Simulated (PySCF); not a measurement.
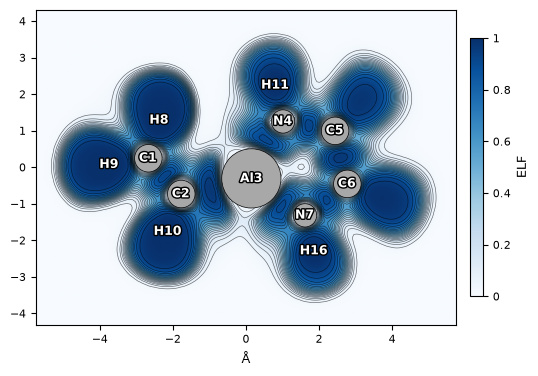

*C4H9AlN2. ELF on the plane of atoms C1, C2 and H10. Grey discs cover the atomic cores.*

Geometry: GFN2-xTB.

Level of theory: B3LYP/def2-SVPD, SCF density, gas phase (PySCF 2.14.0).

```xyz
16

C     3.2001    0.9167    0.2982
C     2.5342   -0.2133    0.0774
Al    0.5700   -0.2268    0.1392
N    -0.6153    1.0713    0.4403
C    -1.9410    0.4678    0.5735
C    -1.9679   -0.9013   -0.1370
N    -0.6415   -1.5151   -0.0834
H     2.6808    1.8381    0.5216
H     4.2810    0.9868    0.2707
H     3.1081   -1.1129   -0.1424
H    -0.6284    2.0488    0.6925
H    -2.1971    0.3218    1.6320
H    -2.7119    1.1118    0.1324
H    -2.7155   -1.5395    0.3500
H    -2.2866   -0.7521   -1.1781
H    -0.6765   -2.4933   -0.3308
```

Read the bonding off the picture.

- The section cuts through C, Al, N and H sites.
- C–C (1.33 Å): the ELF peaks at about 0.95 between the atoms: a multiple bond.
- C–N (1.46 Å): the ELF peaks at about 0.90 between the atoms; localised, covalent bonding.
- Al–N (1.78 Å): the ELF peaks at about 0.90 between the atoms, as expected for a polar covalent bond.
- C–Al (1.97 Å): the ELF peaks at about 1 between the atoms (a polar covalent bond).
- N–H (1.01 Å): the ELF climbs to about 1 towards the hydrogen, as it does in any bond to H: an ordinary covalent bond to hydrogen.

Timing: the TDDFT B3LYP/def2-SVPD run behind this (16 atoms in its input) took 93 s (wall time) on one thread of Intel Xeon at 2.7 GHz, with a peak memory of 0.85 GiB. The host was shared with other jobs.
